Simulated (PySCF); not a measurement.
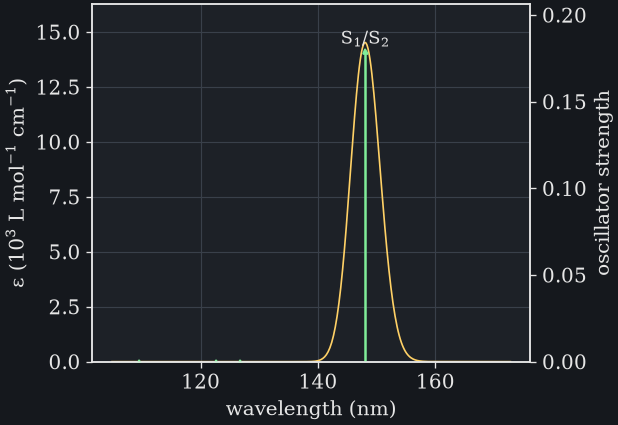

Vertical TDDFT excitations, B3LYP/def2-SVPD (IEF-PCM chloroform) in PySCF, at a PBE0-D3(BJ)/def2-SVP geometry (no frequency check). Only the first 6 singlet excitations are included; each is broadened by a Gaussian of 1/e half-width 0.20 eV. Sticks give oscillator strengths (right axis). States within 0.01 eV of each other are merged, with their strengths summed. The highest state may be half of a pair whose partner wasn't computed.

**Which molecule gives this spectrum?**
A. C₄H₂N₂ (fumaronitrile), SMILES N#C/C=C/C#N
B. CO

B. Its lowest singlet lies at 8.38 eV (f = 0.179) and the brightest of those computed is S1/S2 at 8.38 eV (148 nm), f = 0.179, mainly HOMO → LUMO/LUMO+1.

Note: states above the negative HOMO energy depend on the basis; core orbitals are frozen in the response.

Time and hardware: of two timed runs behind this (TDDFT B3LYP/def2-SVPD; inputs of 2 to 8 atoms), the shorter took 1.7 s of wall time and the longer 19 s, on one thread of Intel Xeon at 2.5 GHz. The hosts were shared with other jobs, which can slow a run.
